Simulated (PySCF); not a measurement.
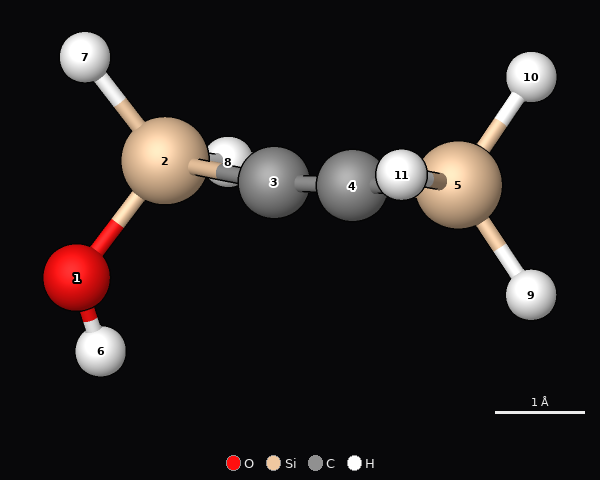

Figure 1. The structure (ball-and-stick view, seen at a tilt; atoms are numbered from 1 in the order of the input). Bond lengths as drawn: C–C 1.21 Å, C–Si 1.81 to 1.84 Å, H–O 0.94 Å, H–Si 1.46 to 1.53 Å and O–Si 1.66 Å.

## Run report: C$_{2}$H$_{6}$OSi$_{2}$, excited-state calculation

- system: C$_{2}$H$_{6}$OSi$_{2}$, SMILES O[SiH2]C#C[SiH3]
- method: TDDFT PBE0/def2-SVPD, vertical, gas phase, core orbitals frozen in the response (PySCF 2.14.0)

The geometry comes from this level: GFN2-xTB, MD frame at 800 fs, 200 K. It belongs to a series of runs on one base structure; here: MD frame at 800 fs, 200 K.

### Input
```
{"job": {"kind": "uv", "xc": "PBE0", "basis": "def2-SVPD", "nstates": 5, "ntriplets": 0}, "charge": 0, "multiplicity": 1}
O     -2.739100    -0.985800     0.461200
Si    -1.830100     0.223500    -0.213000
C     -0.055600    -0.245300    -0.063200
C      1.143600    -0.430100    -0.054100
Si     2.935500    -0.646300     0.133800
H     -2.876100    -1.813500     0.036000
H     -2.194100     1.457700     0.549200
H     -2.176600     0.237100    -1.636000
H      3.366900    -1.958500    -0.424600
H      3.420600     0.512700    -0.731600
H      3.381400    -0.569000     1.544600
```

The first line tells a small driver script what to run in PySCF; the rest is the geometry in Å.

Command:
```bash
OMP_NUM_THREADS=1 python <driver script> task.json out
```

### The program's output
```
coarse grid: 10232 points
cycle   1  E = -733.0907467096  dE =  3.073e-01  |g| = 7.132e-01  |ddm| = 5.925e+00
cycle   2  E = -732.9462958569  dE =  1.445e-01  |g| = 1.109e+00  |ddm| = 2.075e+00
cycle   3  E = -733.1928010353  dE = -2.465e-01  |g| = 9.789e-02  |ddm| = 1.135e+00
cycle   4  E = -733.1947598266  dE = -1.959e-03  |g| = 3.757e-02  |ddm| = 2.034e-01
cycle   5  E = -733.1951871040  dE = -4.273e-04  |g| = 5.614e-03  |ddm| = 6.902e-02
cycle   6  E = -733.1951911534  dE = -4.049e-06  |g| = 4.582e-03  |ddm| = 1.787e-02
cycle   7  E = -733.1951964658  dE = -5.312e-06  |g| = 8.017e-04  |ddm| = 6.428e-03
final grid: 89712 points
cycle   8  E = -733.2953855552  dE = -9.526e-06  |g| = 5.355e-03  |ddm| = 7.926e-02
cycle   9  E = -733.2953756255  dE =  9.930e-06  |g| = 8.609e-03  |ddm| = 1.920e-02
cycle  10  E = -733.2953918388  dE = -1.621e-05  |g| = 1.303e-03  |ddm| = 1.082e-02
cycle  11  E = -733.2953922870  dE = -4.482e-07  |g| = 2.744e-04  |ddm| = 1.963e-03
cycle  12  E = -733.2953923037  dE = -1.666e-08  |g| = 8.468e-05  |ddm| = 4.392e-04
cycle  13  E = -733.2953923056  dE = -1.918e-09  |g| = 1.095e-05  |ddm| = 1.596e-04
cycle  14  E = -733.2953923056  dE = -3.354e-11  |g| = 2.290e-06  |ddm| = 3.377e-05
```

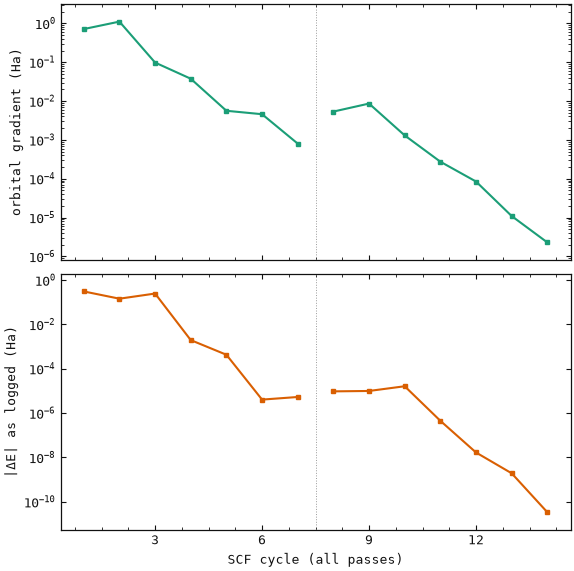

Figure 2. Convergence of the self-consistent field: orbital gradient and size of the energy change against the SCF cycle. The dotted line marks the change from a coarse to the final integration grid. The first 7 cycles use a coarse grid, the final grid takes over at cycle 8, and the field converges after 14 cycles in all.

```
converged SCF energy = -733.2953923056

Static polarisability (au): isotropic 83.375, principal 65.383 67.297 117.445

Singlet excitations
state   eV       nm        f      main configurations
  1   5.4819    226.2   0.00063   H->L 0.65, H-1->L+1 0.16
  2   5.7389    216.0   0.00474   H-1->L 0.52, H->L+1 0.44
  3   5.7578    215.3   0.00394   H-1->L+1 0.71, H->L 0.23
  4   6.8100    182.1   0.01216   H-2->L 0.93
  5   7.1906    172.4   0.41772   H-2->L+1 0.42, H->L+1 0.19, H-1->L 0.13
```

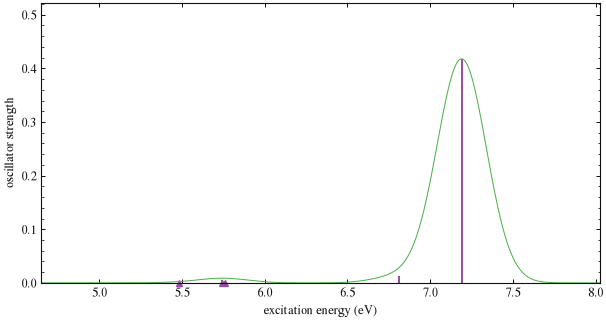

Figure 3. Computed excitations as sticks (degenerate states added up, dark ones marked on the axis), with a Gaussian envelope of 0.35 eV full width at half maximum, scaled to the tallest. Of the 5 states the lowest lies at 5.48 eV (f = 0.001); the strongest line is at 7.19 eV, or 172 nm (f = 0.418).

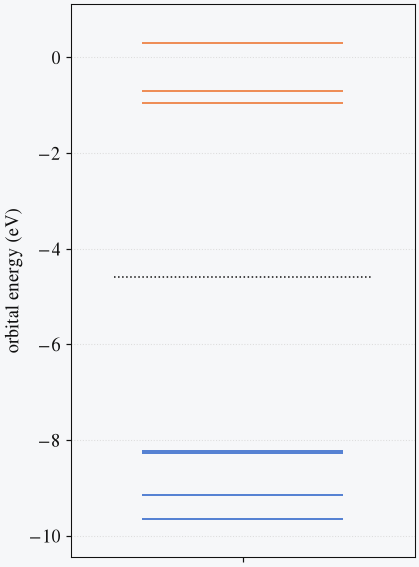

Figure 4. Orbital energies near the frontier; the dotted line parts filled from empty levels, and levels within 0.02 eV of each other stand side by side. Highest filled −8.23 eV, lowest empty −0.96 eV, 7.27 eV apart.

### Key numbers

| quantity | value |
| --- | --- |
| outcome | converged |
| total energy | −733.295392 hartree |
| HOMO | −8.23 eV |
| LUMO | −0.96 eV |
| dipole moment | 1.03 D |
| mean polarisability | 83.37 a.u. |
| lowest excitation | 5.48 eV |
| hardware | 1 CPU thread, shared host |
| wall time | 38 s |
| peak memory | 0.7 GiB |

Hardware: one thread of Intel Xeon at 2.5 GHz. The machine was shared with other jobs.
